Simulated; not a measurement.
CdS₂: single-point calculation

The run: single-point calculation of CdS₂ (C2/m, 3 atoms in the cell). Method and program: DFT PBE, scalar-relativistic, plane waves, PAW, no spin polarisation.

The structure was made by swapping elements on the sites of another compound; it need not be a known phase. It belongs to a series of runs on one base structure; here: NiO2 type (C2/m, No. 12). Figures and captions count atoms from 1; the log counts them from 0 in places.

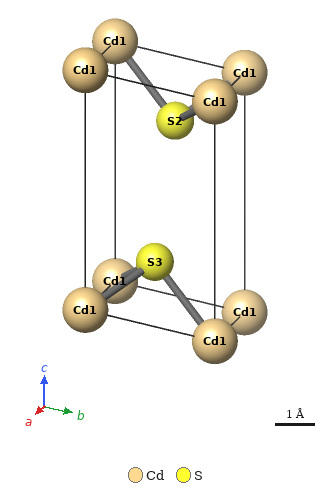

Fig. 1: The input geometry (ball-and-stick view of the reduced cell, seen slightly off an axis; atoms are numbered from 1 in the order of the input).

Key numbers:

```json
{"quantity": "outcome", "value": "converged"}
{"quantity": "space group (tolerance 0.01 Å)", "value": "C2/m (12)"}
{"quantity": "electrons treated", "value": "32"}
{"quantity": "free energy", "value": "−10057.5983 eV"}
{"quantity": "Fermi energy", "value": "5.762 eV"}
{"quantity": "gap on the k-point mesh", "value": "none (metallic)"}
{"quantity": "pressure", "value": "3.08 GPa"}
{"quantity": "largest force (length of the vector)", "value": "0.789 eV/Å"}
{"quantity": "hardware", "value": "1 thread of Arm Neoverse V1, 24 GiB of memory available, shared host"}
{"quantity": "wall time", "value": "3.5 s"}
{"quantity": "peak memory", "value": "0.34 GiB"}
```

Input:
```yaml
crystal:
  lattice:
    - [3.223447868, -1.8605867509, 0.0]
    - [3.223447868, 1.8605867509, 0.0]
    - [-2.1254101109, 0.0, 5.983960648]
  atoms:
    - { symbol: Cd, position: [0.0, 0.0, 0.0] }
    - { symbol: S, position: [0.738, 0.738, 0.231] }
    - { symbol: S, position: [0.262, 0.262, 0.769] }
basis:
  ecutwfc: 420
kpoints:
  mp_grid: { grid: [6, 6, 4] }
hamiltonian:
  xc: pbe
scf:
  occupations: { method: gaussian, width: 0.1 }
  lower_state_search: "off"
output:
  forces: true
  stress: true
  eigenvalues: true
```

Launched with:
```bash
dft run input.yaml --threads 1 --pin off --max-ram 2560MiB --backend cpu --events-out ev --progress --plain --runs-dir out
```

The program's output:
```
Engine: dft, aarch64-unknown-linux-gnu
Pseudopotentials: kind: paw
Pseudopotential: Cd, paw, valence charge 20, recommended cutoff 420 eV (normal), Cd.paw
Pseudopotential: S, paw, valence charge 6, recommended cutoff 420 eV (normal), S.paw
Functional definition: PBE
  parameter kappa = 0.804
  parameter beta = 0.06672455060314922
  exchange = pbe_x(kappa = kappa, mu = beta*pi^2/3)
  correlation = pbe_c(beta = beta)
Crystal: 3 atoms, lattice volume = 71.778 Å³
Basis set: ecut = 420 eV, 1435 PW (Γ), exchange–correlation on 50×50×90 points (8 copies of the dense FFT grid, shifted against one another)
Bands: 20, of which v1, the nominal top of the filled ones, is band 16 counted from 1 (15 counted from 0)
Symmetry: 4 space group operations
Space group: C2/m (ITA 12), of the structure as read, at distance tolerance 4.2e-5 Å
k-points: 47 of 144
Non-local potential: Cd, projectors of the file, l = 0: 3, l = 1: 2, l = 2: 2, l = 3: 1
Non-local potential: S, projectors of the file, l = 0: 2, l = 1: 2, l = 2: 2
PAW form: soft (Blöchl's): semilocal exchange-correlation on the pseudo side does not see the compensation charge
PAW one-centre angular grid: Cd, 590 points (default); XC on 64 Gauss nodes
PAW one-centre angular grid: S, 110 points (default); XC on 64 Gauss nodes
Initial density: superposition of atomic densities (neutral atoms: chi_scale 0, normalization atom), corrected by the library's trained network
Initial wavefunctions: pseudopotential atomic-orbital guess
Functional: x = pbe(κ = 0.804, μ = 0.2195149727645171), c = pbe(β = 0.06672455060314922)
SCF iter   1: F=—  HF=-10057.599008 eV  |F-HF|=—  |Δ(HF+E_count)|=         —  Δρ=2.72e-3  dr2=5.94e-3  ethr=1.77e-3  ⟨swp⟩=5.0  Hψ=4303  notcnv=0
preconditioner: auto → LDOS  [metal: Δε(μ)=0.010 eV  Ē_g=10.970 eV  σ=0.100 eV  W_gap=0.05  n_scr=16 (ndim 8)  ℏωp=21.5 eV  f_vac=0.075  D(μ)=3.90/eV (n_scr^D=32)  β→1.0]
SCF iter   2: F=—  HF=-10057.598680 eV  |F-HF|=—  |Δ(HF+E_count)|=   3.29e-4  Δρ=1.09e-3  dr2=1.75e-3  ethr=1.86e-5  ⟨swp⟩=2.1  Hψ=1645  notcnv=0
SCF iter   3: F=—  HF=-10057.598449 eV  |F-HF|=—  |Δ(HF+E_count)|=   2.31e-4  Δρ=9.46e-4  dr2=5.73e-4  ethr=5.46e-6  ⟨swp⟩=2.5  Hψ=1369  notcnv=0
SCF iter   4: F=—  HF=-10057.598284 eV  |F-HF|=—  |Δ(HF+E_count)|=   1.65e-4  Δρ=1.50e-4  dr2=2.75e-5  ethr=1.79e-6  ⟨swp⟩=2.0  Hψ=1413  notcnv=0
SCF iter   5: F=—  HF=-10057.598269 eV  |F-HF|=—  |Δ(HF+E_count)|=   1.50e-5  Δρ=4.78e-5  dr2=1.09e-6  ethr=8.60e-8  ⟨swp⟩=2.0  Hψ=1271  notcnv=0
SCF iter   6: F=-10057.598270 eV  HF=-10057.598270 eV  |F-HF|=2.01e-8  |Δ(HF+E_count)|=   7.30e-7  Δρ=8.74e-6  dr2=6.51e-8  ethr=3.13e-10  ⟨swp⟩=3.6  Hψ=4137  notcnv=0
SCF 1 converged in 6 iterations: F = -10057.598270 eV  dr2 = 6.51e-8
  greatest PAW one-centre occupation: 1.000 electrons in one spin orbital (limit 2), on the Cd atom at site 0 (counted from 0), in its partial waves of l = 0
SCF converged after 6 iterations
Free energy (F): -10057.598270 eV
Harris-Foulkes:  -10057.598270 eV  (|F-HF|=2.01e-8)
Internal energy: -10057.578489 eV  (E = F + TS)
E sigma→0 (E₀):  -10057.588379 eV
Entropy (-TS):   -0.019781 eV (-6.594 meV/atom)
Fermi energy:    5.762170 eV
--- Per-component energies (eV) ---
  E_band       = -539.993118
  E_kinetic    = 714.390985
  E_local      = -5036.603104  (includes V_loc(G=0)·N_el)
  E_nonlocal   = 90.813455
  E_hartree    = 2316.342515
  E_xc         = -369.106508
  E_vxc        = -394.053331  (∫ρ·V_xc dr)
  E_paw        = -5282.185404  (= ΣΔE_a)
  E_vpaw       = -547.219952  (= ΣTr[D̂ρ^β])
  E_aug_tail   = 0.000017  (compensation charges beyond the density's cutoff)
  E_ewald      = -2491.230444
  E_smearing   = -0.019781  (= −TS)
  E_closure    = 0.000000  (closes the sum)
  Σ components = -10057.598270   (vs F -10057.598270, Δ=0.00e0)
--- Forces (eV/Å), atoms counted from 1 ---
  atom   1  Cd     0.00000000     0.00000000     0.00000000
  atom   2  S      0.03096049     0.00000000     0.78847082
  atom   3  S     -0.03096049     0.00000000    -0.78847082
  max |Σ_I F_I| component: 0.00e0 eV/Å
--- Stress (GPa, compression-positive) ---
        3.431343       0.000000       0.270591
        0.000000       3.861498       0.000000
        0.270591       0.000000       1.953909
  P = ⅓ Tr σ = 3.0822 GPa (30.822 kbar)
--- Band table (eV; the first three rows and the last of 47) ---
  k-point 0: bands = ["-95.9807", "-57.0478", "-57.0395", "-57.0173", "-7.2188", "-5.7488", "-2.4329", "-2.3804", "-2.1320", "-1.8638", "-1.8601", "2.1804", "5.4044", "5.5046", "5.8290", "6.0658", "6.1142", "10.0183", "10.9939", "13.3900"]
  k-point 1: bands = ["-95.9806", "-57.0478", "-57.0395", "-57.0173", "-7.1526", "-5.8681", "-2.4320", "-2.3795", "-2.1018", "-1.8637", "-1.8599", "2.5227", "5.1703", "5.3444", "5.4581", "6.1076", "6.1728", "10.5867", "11.1346", "13.5066"]
  k-point 2: bands = ["-95.9806", "-57.0478", "-57.0395", "-57.0173", "-7.0739", "-5.9978", "-2.4311", "-2.3787", "-2.0741", "-1.8636", "-1.8597", "3.0796", "4.3660", "5.2921", "5.4159", "6.1435", "6.2237", "11.1186", "11.2984", "13.6361"]
  k-point 46: bands = ["-95.9806", "-57.0484", "-57.0414", "-57.0176", "-6.2476", "-5.8445", "-2.3009", "-2.2174", "-1.8201", "-1.7007", "-1.2844", "1.6721", "2.3661", "4.0589", "4.1481", "5.2557", "5.9157", "10.3879", "12.1171", "13.8956"]
```

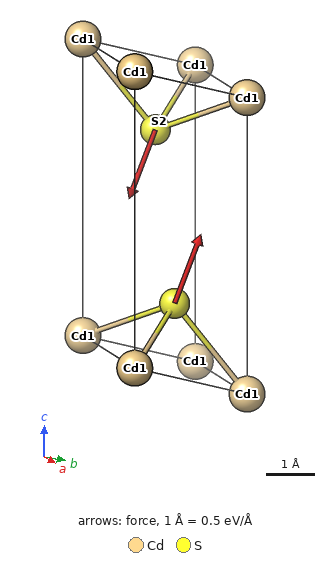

Fig. 2: Forces on the atoms as red arrows (ball-and-stick view of the reduced cell, seen slightly off an axis; atoms are numbered from 1 in the order of the input). The largest act on S2, S3 (0.79 eV/Å). The geometry is not a stationary point of this energy.

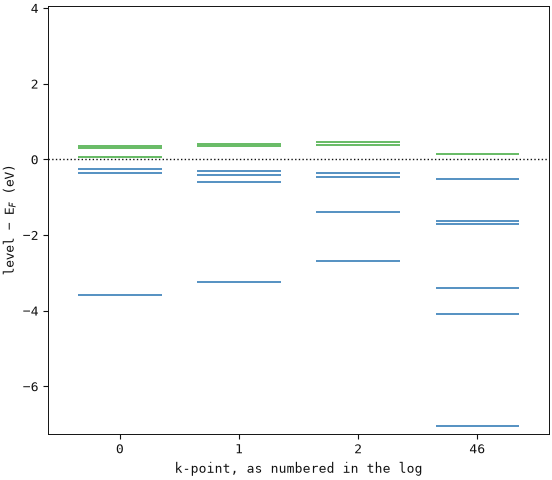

Fig. 3: Kohn–Sham levels near the Fermi level (dotted) at the few k-points that the log prints; levels within 0.02 eV of each other stand side by side. The system is metallic on the full mesh.
